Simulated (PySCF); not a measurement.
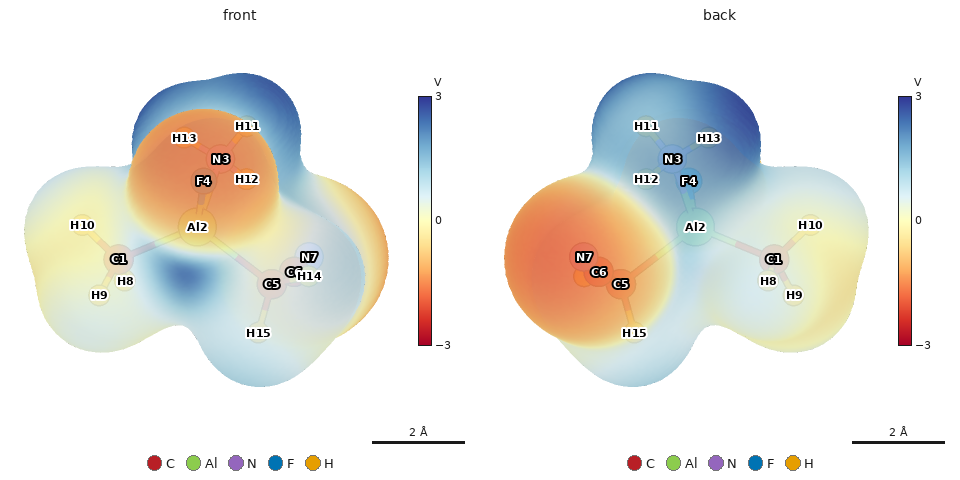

Figure 1: C$_{3}$H$_{8}$AlFN$_{2}$. The molecular electrostatic potential painted on the density surface at 0.002 e/bohr³, seen from the front and from behind; the colour scale runs from red (negative) to blue (positive).

Geometry: GFN2-xTB.

Computed with PySCF, PBE0/def2-SVPD, SCF density, gas phase.

Input

```
{"job": {"kind": "uv", "xc": "PBE0", "basis": "def2-SVPD", "nstates": 8, "ntriplets": 3}, "charge": 0, "multiplicity": 1}
C     -1.007668    -1.669153    -0.771711
Al    -0.308520    -0.482071     0.656166
N     -0.991239     1.398436     0.080677
F     -0.927473    -0.382073     2.195868
C      1.718933    -0.148681     0.607262
C      1.882545     0.927464    -0.296099
N      1.888325     1.823594    -1.020273
H     -0.580009    -1.414786    -1.744819
H     -0.756184    -2.718599    -0.598051
H     -2.094267    -1.641278    -0.889039
H     -1.097297     1.992903     0.900824
H     -0.273378     1.816427    -0.516175
H     -1.873024     1.402620    -0.425513
H      2.156063     0.123482     1.573231
H      2.258778    -1.020295     0.225737
```

Command:

```sh
OMP_NUM_THREADS=1 python probes_run.py task.json out
```

Question: Which sites attract a positive test charge, and which a negative one?

Answer: A positive charge is drawn to the negative regions and a negative charge to the positive ones. The most negative region (about −1.8 V) lies over N7, the most positive (about +2.7 V) over H13. N7 is a likely acceptor of a hydrogen bond.

The TDDFT PBE0/def2-SVPD run behind this (15 atoms in its input) needed 1.8 min of wall time on one thread of Intel Xeon at 2.5 GHz, with a peak memory of 0.88 GiB. The host was shared, so the time is rough.
